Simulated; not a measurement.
**Al(110) / 4.5 Å vacuum / Al(110): how long must the leads be?**

How does the current of Al(110) / 4.5 Å vacuum / Al(110) move with the leads' length?

Method: plane-wave DFT, PBE, PAW files; density and current solved under bias between two reservoirs (Landauer), atoms on ideal sites.

### 1. The starting structure

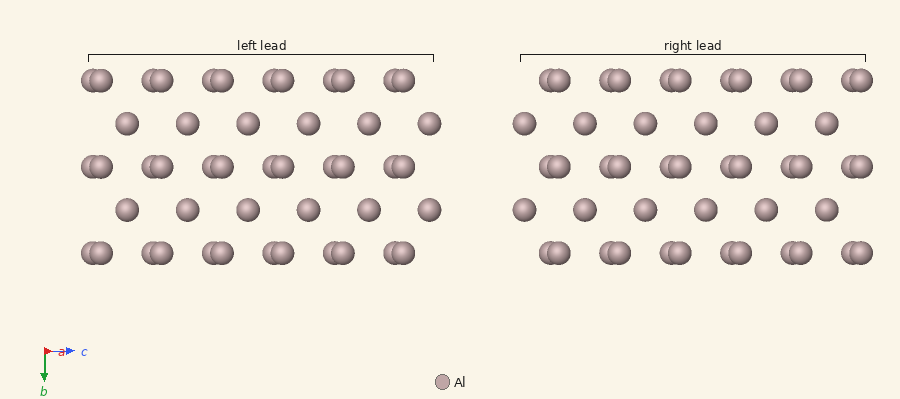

Start, viewed from the side, with the c axis across the page; aluminium light grey. 1×2×1 cells are drawn. Some periodic images of atoms are drawn too.

The cell holds 24 atoms: 24 Al. Its edges and angles: a = 2.862 Å, b = 4.048 Å, c = 49.986 Å, α = 90.0°, β = 90.0°, γ = 90.0°. It derives from Al. Regions: left lead, 12 atoms (12 Al); right lead, 12 atoms (12 Al). Vacuum lies along c.

### 2. Leads of 15.7 Å

The density is solved on a 7×5 mesh with one point along the slab's normal, since vacuum closes the cell; the transmission takes a finer 14×10 mesh, because tunnelling weighs small parts of the zone. The current is taken at 300 K, and the energy step of 0.036 eV resolves that Fermi function; the density is filled with the wider smearing of 0.1 eV, which the coarser mesh needs. The outer part of each lead acts as a reservoir. Here each lead spans 15.7 Å between its outer planes; longer leads screen the junction better and cost more bands and plane waves.

t

File input.yaml:

```yaml
crystal:
  lattice:
    - [2.862347037, 0.0, 0.0]
    - [0.0, 4.04797, 0.0]
    - [0.0, 0.0, 49.9858174074]
  atoms:
    - { symbol: Al, position: [0.0, 0.0, 0.1400397225] }
    - { symbol: Al, position: [0.5, 0.5, 0.1686713143] }
    - { symbol: Al, position: [0.0, 0.0, 0.1973029061] }
    - { symbol: Al, position: [0.5, 0.5, 0.2259344978] }
    - { symbol: Al, position: [0.0, 0.0, 0.2545660896] }
    - { symbol: Al, position: [0.5, 0.5, 0.2831976814] }
    - { symbol: Al, position: [0.0, 0.0, 0.3118292732] }
    - { symbol: Al, position: [0.5, 0.5, 0.3404608649] }
    - { symbol: Al, position: [0.0, 0.0, 0.3690924567] }
    - { symbol: Al, position: [0.5, 0.5, 0.3977240485] }
    - { symbol: Al, position: [0.0, 0.0, 0.4263556403] }
    - { symbol: Al, position: [0.5, 0.5, 0.454987232] }
    - { symbol: Al, position: [0.5, 0.5, 0.545012768] }
    - { symbol: Al, position: [0.0, 0.0, 0.5736443597] }
    - { symbol: Al, position: [0.5, 0.5, 0.6022759515] }
    - { symbol: Al, position: [0.0, 0.0, 0.6309075433] }
    - { symbol: Al, position: [0.5, 0.5, 0.6595391351] }
    - { symbol: Al, position: [0.0, 0.0, 0.6881707268] }
    - { symbol: Al, position: [0.5, 0.5, 0.7168023186] }
    - { symbol: Al, position: [0.0, 0.0, 0.7454339104] }
    - { symbol: Al, position: [0.5, 0.5, 0.7740655022] }
    - { symbol: Al, position: [0.0, 0.0, 0.8026970939] }
    - { symbol: Al, position: [0.5, 0.5, 0.8313286857] }
    - { symbol: Al, position: [0.0, 0.0, 0.8599602775] }
kpoints:
  mp_grid: { grid: [7, 5, 1] }
hamiltonian:
  xc: pbe
scf:
  occupations: { method: fermi_dirac, width: 0.1 }
  max_iter: 80
output:
  current_voltage:
    leads: [[5, 7], [17, 19]]
    bias: [0.5]
    kmesh: [14, 10]
    de: 0.036
    electrode_ends: [11, 12]
  write_potential: true
  write_density: true
  volumetric_format: npy
```

Started as:

```console
$ dft run input.yaml --threads 8 --pin off --max-ram 14336MiB --backend cpu --events-out ev --progress --plain --runs-dir out
```

Numbers of over 12 decimals in the logs are rounded to 6 here.

Log:

```text
Engine: dft, aarch64-unknown-linux-gnu
Pseudopotentials: kind: paw
Pseudopotential: Al, paw, valence charge 3, recommended cutoff 420 eV (normal), Al.paw
Functional definition: PBE
  parameter kappa = 0.804
  parameter beta = 0.066725
  exchange = pbe_x(kappa = kappa, mu = beta*pi^2/3)
  correlation = pbe_c(beta = beta)
Crystal: 24 atoms, lattice volume = 579.170 Å³
Basis set: ecut = 420 eV, 11355 PW (Γ)
Bands: 60, of which v1, the nominal top of the filled ones, is band 36 counted from 1 (35 counted from 0)
Symmetry: 8 space group operations
Space group: Pmmm (ITA 47), of the structure as read, at distance tolerance 8.3e-5 Å
k-points: 12 of 35
Non-local potential: Al, projectors of the file, l = 0: 2, l = 1: 2, l = 2: 1
PAW form: soft (Blöchl's): semilocal exchange-correlation on the pseudo side does not see the compensation charge
PAW one-centre angular grid: Al, 110 points (default); XC on 64 Gauss nodes
Initial density: superposition of atomic densities (neutral atoms: chi_scale 0, normalization atom), corrected by the library's trained network
Initial wavefunctions: pseudopotential atomic-orbital guess
Functional: x = pbe(κ = 0.804, μ = 0.219515), c = pbe(β = 0.066725)
SCF iter   1: F=—  HF=-12897.527151 eV  |F-HF|=—  |Δ(HF+E_count)|=         —  Δρ=1.74e-3  dr2=4.99e-1  ethr=1.77e-3  ⟨swp⟩=11.2  Hψ=4411  notcnv=0  defer=12
preconditioner: auto → LDOS  [metal: Δε(μ)=0.024 eV  Ē_g=6.561 eV  σ=0.100 eV  W_gap=0.06  n_scr=68 (ndim 8)  ℏωp=13.1 eV  f_vac=0.204  D(μ)=11.20/eV (n_scr^D=62)  β→1.0]
SCF iter   2: F=—  HF=-12897.516539 eV  |F-HF|=—  |Δ(HF+E_count)|=   1.06e-2  Δρ=5.89e-4  dr2=7.77e-3  ethr=6.93e-4  ⟨swp⟩=1.8  Hψ=852  notcnv=0  defer=24
SCF iter   3: F=—  HF=-12897.517193 eV  |F-HF|=—  |Δ(HF+E_count)|=   6.53e-4  Δρ=1.64e-4  dr2=5.13e-4  ethr=1.08e-5  ⟨swp⟩=2.6  Hψ=1235  notcnv=0  defer=24
SCF iter   4: F=—  HF=-12897.517191 eV  |F-HF|=—  |Δ(HF+E_count)|=   1.39e-6  Δρ=3.74e-5  dr2=3.97e-5  ethr=7.12e-7  ⟨swp⟩=2.5  Hψ=1226  notcnv=0  defer=24
SCF iter   5: F=—  HF=-12897.517202 eV  |F-HF|=—  |Δ(HF+E_count)|=   1.06e-5  Δρ=1.09e-5  dr2=1.65e-6  ethr=5.52e-8  ⟨swp⟩=2.3  Hψ=1134  notcnv=0  defer=24
SCF iter   6: F=—  HF=-12897.517202 eV  |F-HF|=—  |Δ(HF+E_count)|=   1.03e-7  Δρ=3.13e-6  dr2=1.47e-7  ethr=1.39e-10  ⟨swp⟩=35.8  Hψ=4133  notcnv=0
SCF iter   7: F=-12897.517202 eV  HF=-12897.517202 eV  |F-HF|=6.15e-9  |Δ(HF+E_count)|=   3.98e-8  Δρ=7.58e-7  dr2=1.50e-8  ethr=1.39e-10  ⟨swp⟩=4.3  Hψ=1449  notcnv=0
SCF 1 converged in 7 iterations: F = -12897.517202 eV  dr2 = 1.50e-8
  greatest PAW one-centre occupation: 0.481 electrons in one spin orbital (limit 2), on the Al atom at site 23 (counted from 0), in its partial waves of l = 0
bias +0 V, iteration  1: dr2 1.19e-1 eV, mean Fermi level 4.2275 eV
bias +0 V, iteration  2: dr2 2.22e-3 eV, mean Fermi level 4.2258 eV
bias +0 V, iteration  3: dr2 1.41e-4 eV, mean Fermi level 4.2254 eV
bias +0 V, iteration  4: dr2 3.79e-6 eV, mean Fermi level 4.2248 eV
bias +0 V, iteration  5: dr2 1.20e-7 eV, mean Fermi level 4.2246 eV
bias +0 V, iteration  6: dr2 7.92e-9 eV, mean Fermi level 4.2246 eV
bias +0.5 V, iteration  1: dr2 6.12e1 eV, mean Fermi level 4.1938 eV
bias +0.5 V, iteration  2: dr2 2.82e0 eV, mean Fermi level 4.2170 eV
bias +0.5 V, iteration  3: dr2 7.79e-3 eV, mean Fermi level 4.2255 eV
bias +0.5 V, iteration  4: dr2 5.22e-4 eV, mean Fermi level 4.2238 eV
bias +0.5 V, iteration  5: dr2 4.50e-5 eV, mean Fermi level 4.2241 eV
bias +0.5 V, iteration  6: dr2 5.33e-6 eV, mean Fermi level 4.2240 eV
bias +0.5 V, iteration  7: dr2 8.70e-7 eV, mean Fermi level 4.2240 eV
bias +0.5 V, iteration  8: dr2 1.53e-7 eV, mean Fermi level 4.2240 eV
bias +0.5 V, iteration  9: dr2 1.68e-8 eV, mean Fermi level 4.2240 eV
transmission: 115 of 1104 steps passed
transmission: 230 of 1104 steps passed
[...]
transmission: 1104 of 1104 steps passed
WARN: The output density's exchange-correlation potential varies sharply where the density is thin. Do not read a vacuum level from v_tot or v_xc, or from such a field of the output density. On a cell that repeats whose density bears no net charge and no dipole along the vacuum's axis use v_es (v_loc + v_h of the components); under efield.dipole_correction with no amplitude use v_es + v_field, which holds any externa [...]
SCF converged after 7 iterations
Free energy (F): -12897.517202 eV
Harris-Foulkes:  -12897.517202 eV  (|F-HF|=6.15e-9)
Internal energy: -12897.152163 eV  (E = F + TS)
E sigma→0 (E₀):  -12897.334683 eV
Entropy (-TS):   -0.365039 eV (-15.210 meV/atom)
Fermi energy:    4.246477 eV
--- Per-component energies (eV) ---
  E_band       = -2.460975
  E_kinetic    = 529.861615
  E_local      = -17043.707764  (includes V_loc(G=0)·N_el)
  E_nonlocal   = 249.314332
  E_hartree    = 8515.900308
  E_xc         = -944.294689
  E_vxc        = -682.466251  (∫ρ·V_xc dr)
  E_paw        = -11215.320661  (= ΣΔE_a)
  E_vpaw       = -87.269293  (= ΣTr[D̂ρ^β])
  E_aug_tail   = -0.000053  (compensation charges beyond the density's cutoff)
  E_ewald      = 7011.094748
  E_smearing   = -0.365039  (= −TS)
  E_closure    = -0.000000  (closes the sum)
  Σ components = -12897.517202   (vs F -12897.517202, Δ=0.00e0)
--- Band table (eV; the first three rows and the last of 12) ---
  k-point 0: bands = [... 32 lower, 3.6986, 3.7008, 3.9399, 3.9456, 4.0832, 4.2999, 4.6304, 4.8030, ... 20 higher]
  k-point 1: bands = [... 32 lower, 4.1421, 4.1967, 4.4859, 4.8259, 5.6084, 5.7253, 5.8595, 5.8785, ... 20 higher]
  k-point 2: bands = [... 32 lower, 3.4063, 3.4673, 3.8027, 4.0617, 5.0160, 5.1624, 5.3570, 5.7090, ... 20 higher]
  k-point 11: bands = [... 32 lower, 2.4331, 2.4347, 2.7632, 2.8011, 2.9401, 2.9536, 2.9746, 2.9833, ... 20 higher]
--- Current–voltage curve ---
  leads      : [5, 7] from 7.00 to 22.74 and [17, 19] from 27.24 to 42.99 Å, reservoirs outside 16.74 and 33.24
  electrodes : end at 22.74 and 27.24 Å
  density    : 115 bands, filled at a thermal energy of 1.000e-1 eV; current at 300 K
  bias (V)   current (A)   every other point   every other energy   edges, levels   drop (V)   electrons moved   misfit (meV)   iterations
        +0      0.0000e0            0.0000e0             0.0000e0        0.0000e0     +0.000            0.00e0          208.0   6
      +0.5     8.0638e-6           7.6931e-6            8.0617e-6       1.5977e-8     +0.450           1.25e-2          206.6   9
  At 0 V the conductance is 2.2158e-5 S, 1.9123e14 S/m².
```

It took 2.5 min on 8 threads of Arm Neoverse V2, shared host; peak memory 3.5 GiB; 16 min of CPU time.

The column dr2 measures how far the density is from self-consistency, as an energy; F and HF (Harris–Foulkes) agree once it is small.

The run finished; it serves as a test, and its numbers are not taken as the result.

### 3. Leads of 22.9 Å

o

System of this step: Al(110) / 4.5 Å vacuum / Al(110). The cell holds 34 atoms: 34 Al. Its edges and angles: a = 2.862 Å, b = 4.048 Å, c = 64.298 Å, α = 90.0°, β = 90.0°, γ = 90.0°. It derives from Al. Regions: left lead, 17 atoms (17 Al); right lead, 17 atoms (17 Al). Vacuum lies along c.

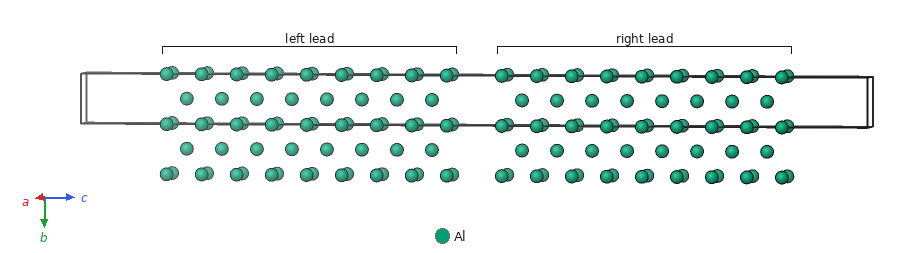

The cell of this step (aluminium teal). 1×2×1 cells are drawn. Some periodic images of atoms are drawn too.

File input.yaml:

```yaml
crystal:
  lattice:
    - [2.862347037, 0.0, 0.0]
    - [0.0, 4.04797, 0.0]
    - [0.0, 0.0, 64.2975525926]
  atoms:
    - { symbol: Al, position: [0.0, 0.0, 0.1088688405] }
    - { symbol: Al, position: [0.5, 0.5, 0.1311274408] }
    - { symbol: Al, position: [0.0, 0.0, 0.153386041] }
    - { symbol: Al, position: [0.5, 0.5, 0.1756446412] }
    - { symbol: Al, position: [0.0, 0.0, 0.1979032414] }
    - { symbol: Al, position: [0.5, 0.5, 0.2201618417] }
    - { symbol: Al, position: [0.0, 0.0, 0.2424204419] }
    - { symbol: Al, position: [0.5, 0.5, 0.2646790421] }
    - { symbol: Al, position: [0.0, 0.0, 0.2869376423] }
    - { symbol: Al, position: [0.5, 0.5, 0.3091962425] }
    - { symbol: Al, position: [0.0, 0.0, 0.3314548428] }
    - { symbol: Al, position: [0.5, 0.5, 0.353713443] }
    - { symbol: Al, position: [0.0, 0.0, 0.3759720432] }
    - { symbol: Al, position: [0.5, 0.5, 0.3982306434] }
    - { symbol: Al, position: [0.0, 0.0, 0.4204892437] }
    - { symbol: Al, position: [0.5, 0.5, 0.4427478439] }
    - { symbol: Al, position: [0.0, 0.0, 0.4650064441] }
    - { symbol: Al, position: [0.0, 0.0, 0.5349935559] }
    - { symbol: Al, position: [0.5, 0.5, 0.5572521561] }
    - { symbol: Al, position: [0.0, 0.0, 0.5795107563] }
    - { symbol: Al, position: [0.5, 0.5, 0.6017693566] }
    - { symbol: Al, position: [0.0, 0.0, 0.6240279568] }
    - { symbol: Al, position: [0.5, 0.5, 0.646286557] }
    - { symbol: Al, position: [0.0, 0.0, 0.6685451572] }
    - { symbol: Al, position: [0.5, 0.5, 0.6908037575] }
    - { symbol: Al, position: [0.0, 0.0, 0.7130623577] }
    - { symbol: Al, position: [0.5, 0.5, 0.7353209579] }
    - { symbol: Al, position: [0.0, 0.0, 0.7575795581] }
    - { symbol: Al, position: [0.5, 0.5, 0.7798381583] }
    - { symbol: Al, position: [0.0, 0.0, 0.8020967586] }
    - { symbol: Al, position: [0.5, 0.5, 0.8243553588] }
    - { symbol: Al, position: [0.0, 0.0, 0.846613959] }
    - { symbol: Al, position: [0.5, 0.5, 0.8688725592] }
    - { symbol: Al, position: [0.0, 0.0, 0.8911311595] }
kpoints:
  mp_grid: { grid: [7, 5, 1] }
hamiltonian:
  xc: pbe
scf:
  occupations: { method: fermi_dirac, width: 0.1 }
  max_iter: 80
output:
  current_voltage:
    leads: [[7, 9], [24, 26]]
    bias: [0.5]
    kmesh: [14, 10]
    de: 0.036
    electrode_ends: [16, 17]
  write_potential: true
  write_density: true
  volumetric_format: npy
```

Log:

```text
[...]
Crystal: 34 atoms, lattice volume = 744.996 Å³
Basis set: ecut = 420 eV, 14619 PW (Γ)
Bands: 85, of which v1, the nominal top of the filled ones, is band 51 counted from 1 (50 counted from 0)
Symmetry: 8 space group operations
[...]
k-points: 12 of 35
[...]
SCF iter   1: F=—  HF=-18272.751939 eV  |F-HF|=—  |Δ(HF+E_count)|=         —  Δρ=1.57e-3  dr2=7.33e-1  ethr=1.77e-3  ⟨swp⟩=11.4  Hψ=6360  notcnv=0  defer=21
[...]
SCF iter   6: F=-18272.743888 eV  HF=-18272.743888 eV  |F-HF|=1.08e-8  |Δ(HF+E_count)|=   3.23e-8  Δρ=2.21e-6  dr2=8.00e-8  ethr=9.80e-11  ⟨swp⟩=22.9  Hψ=5948  notcnv=0
the search or the solves at the SCF's close seem to have found levels that the self-consistency loop had missed (the run counts 1). By its estimate they hold under 1e-12 electrons; where the run keeps them, the occupations were computed again with them
SCF 1 converged in 6 iterations: F = -18272.743888 eV  dr2 = 8.00e-8
[...]
bias +0 V, iteration  1: dr2 5.18e-3 eV, mean Fermi level 5.0289 eV
bias +0 V, iteration  2: dr2 1.68e-4 eV, mean Fermi level 5.0281 eV
bias +0 V, iteration  3: dr2 1.25e-5 eV, mean Fermi level 5.0279 eV
bias +0 V, iteration  4: dr2 4.65e-7 eV, mean Fermi level 5.0278 eV
bias +0 V, iteration  5: dr2 4.58e-8 eV, mean Fermi level 5.0277 eV
bias +0.5 V, iteration  1: dr2 1.36e2 eV, mean Fermi level 5.0089 eV
bias +0.5 V, iteration  2: dr2 5.58e-1 eV, mean Fermi level 5.0277 eV
bias +0.5 V, iteration  3: dr2 1.64e-2 eV, mean Fermi level 5.0304 eV
bias +0.5 V, iteration  4: dr2 1.97e-4 eV, mean Fermi level 5.0301 eV
bias +0.5 V, iteration  5: dr2 2.65e-5 eV, mean Fermi level 5.0304 eV
bias +0.5 V, iteration  6: dr2 4.92e-6 eV, mean Fermi level 5.0304 eV
bias +0.5 V, iteration  7: dr2 7.21e-7 eV, mean Fermi level 5.0304 eV
bias +0.5 V, iteration  8: dr2 1.40e-7 eV, mean Fermi level 5.0304 eV
bias +0.5 V, iteration  9: dr2 4.31e-9 eV, mean Fermi level 5.0304 eV
transmission: 144 of 1440 steps passed
transmission: 294 of 1440 steps passed
[...]
transmission: 1440 of 1440 steps passed
[...]
SCF converged after 6 iterations
Free energy (F): -18272.743888 eV
[...]
Internal energy: -18272.312131 eV  (E = F + TS)
E sigma→0 (E₀):  -18272.528010 eV
Entropy (-TS):   -0.431757 eV (-12.699 meV/atom)
Fermi energy:    5.029147 eV
[...]
--- Band table (eV; the first three rows and the last of 12) ---
  k-point 0: bands = [... 47 lower, 4.4233, 4.7557, 4.7598, 4.7993, 4.8659, 5.1558, 5.3714, 5.5543, ... 30 higher]
  k-point 1: bands = [... 47 lower, 5.1871, 5.3286, 5.5921, 6.2331, 6.3084, 6.5289, 6.6381, 6.6382, ... 30 higher]
  k-point 2: bands = [... 47 lower, 4.4509, 4.6777, 4.8031, 5.5160, 5.6915, 5.8683, 6.0329, 6.7037, ... 30 higher]
  k-point 11: bands = [... 47 lower, 3.1310, 3.3093, 3.3105, 3.6363, 3.6580, 3.6845, 3.6927, 3.7236, ... 30 higher]
--- Current–voltage curve ---
[...]
electrodes : end at 29.90 and 34.40 Å
  density    : 144 bands, filled at a thermal energy of 1.000e-1 eV; current at 300 K
[...]
At 0 V the conductance is 2.1981e-5 S, 1.8971e14 S/m².
```

Elapsed: 3.3 min, on 8 threads; peak memory 5.4 GiB; 22 min of CPU time.

Numbers from this step:

```yaml
free_energy: -18272.7439 eV
energy_at_zero_smearing: -18272.5280 eV
fermi_energy: 5.029 eV
conductance_at_0_v: 1.90e14 S/m²
conductance_at_0_v_per_cell: 0.2837 G₀
current_at_0p5_v: 8.07e-6 A
voltage_drop_at_0p5_v: 0.4562 V
cell_area: 11.59 Å²
i_v_at_the_lowest_positive_bias_per_cell: 0.2082 G₀
```

Cell area 11.587 Å². The current through one cell, I by bias:

```
bias (V)  current through one cell, I (μA)
   0.000                                 0
   0.500                              8.07
```

Curves for up to five of the biases; the window between the two Fermi levels is ±V/2. Table of transmission per spin, zone mean by energy, zero at the mean Fermi level; read off at these points:

```
energy (eV)    0 V  0.5 V
     -0.540      -  0.158
     -0.468      -  0.166
     -0.396      -  0.172
     -0.360      -  0.183
     -0.288  0.197  0.187
     -0.216  0.213  0.207
     -0.144  0.235  0.230
     -0.108  0.236  0.192
     -0.036  0.275  0.211
      0.000  0.291  0.207
      0.036  0.288  0.193
      0.108  0.315  0.210
      0.144  0.279  0.208
      0.216  0.281  0.253
      0.288  0.249  0.232
      0.360      -  0.238
      0.396      -  0.243
      0.468      -  0.263
      0.540      -  0.227
```

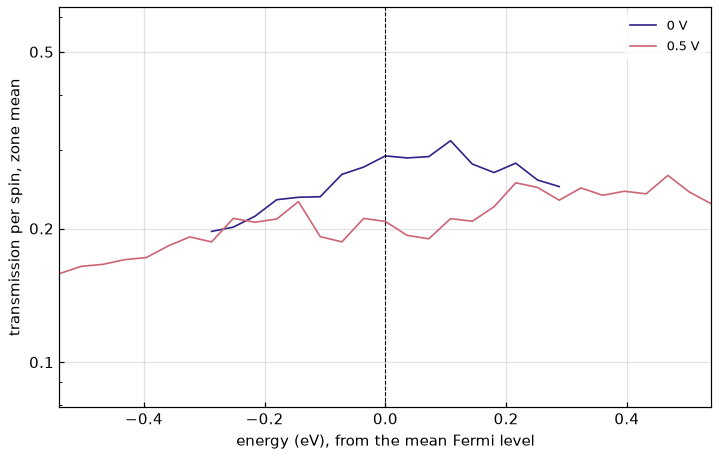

Transmission per spin, zone mean, plotted against energy.

Table of open channels of the leads at 0 V, zone mean by energy, zero at the Fermi level:

```
energy (eV)  channels left  channels right
     -0.288           2.08            2.08
     -0.252           2.11            2.11
     -0.216           2.15            2.15
     -0.180           2.09            2.09
     -0.144           2.09            2.09
     -0.108           2.08            2.08
     -0.072           2.11            2.11
     -0.036           2.19            2.19
      0.000           2.22            2.22
      0.036           2.22            2.22
      0.072           2.34            2.34
      0.108           2.31            2.31
      0.144           2.35            2.35
      0.180           2.34            2.34
      0.216           2.34            2.34
      0.252           2.31            2.31
      0.288           2.19            2.19
```

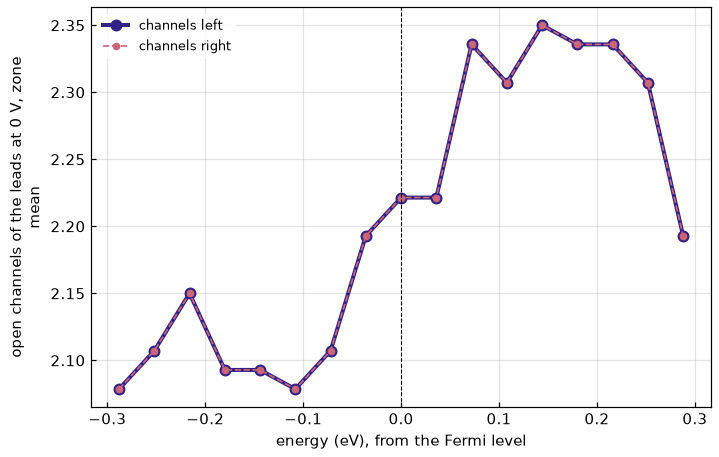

Open channels of the leads at 0 V, zone mean, plotted against energy.

Hartree potential energy less that at 0 V, planar mean, 0.5 V against z:

```
z (Å)  Hartree potential energy less that at 0 V, planar mean, 0.5 V (eV)
    0                                                            -0.00535
    5                                                               0.222
   10                                                               0.247
   15                                                               0.240
   20                                                               0.231
   25                                                               0.224
   30                                                               0.215
   35                                                              -0.220
   40                                                              -0.223
   45                                                              -0.222
   50                                                              -0.240
   55                                                              -0.240
   60                                                              -0.205
```

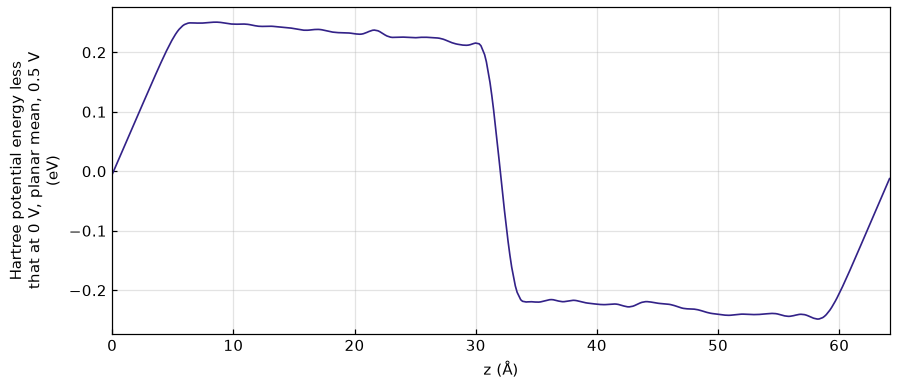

Hartree potential energy less that at 0 V, planar mean, 0.5 V, plotted against z.

The biased cycles converged, and the potential of a lead differs from one period to the next by at most 35 meV, within some hundredths of an eV as wanted.

(Continued in part 2 of 2.)

[Logs are printed without paths, hosts, clocks, repeated set-up lines and the standing remarks that a program may print on its own settings, such as how far it seeks lower states.]

[Hosts, paths, dates, database ids (printed as entryN), source tags and the programs' standing remarks are cut or masked in the printed files.]
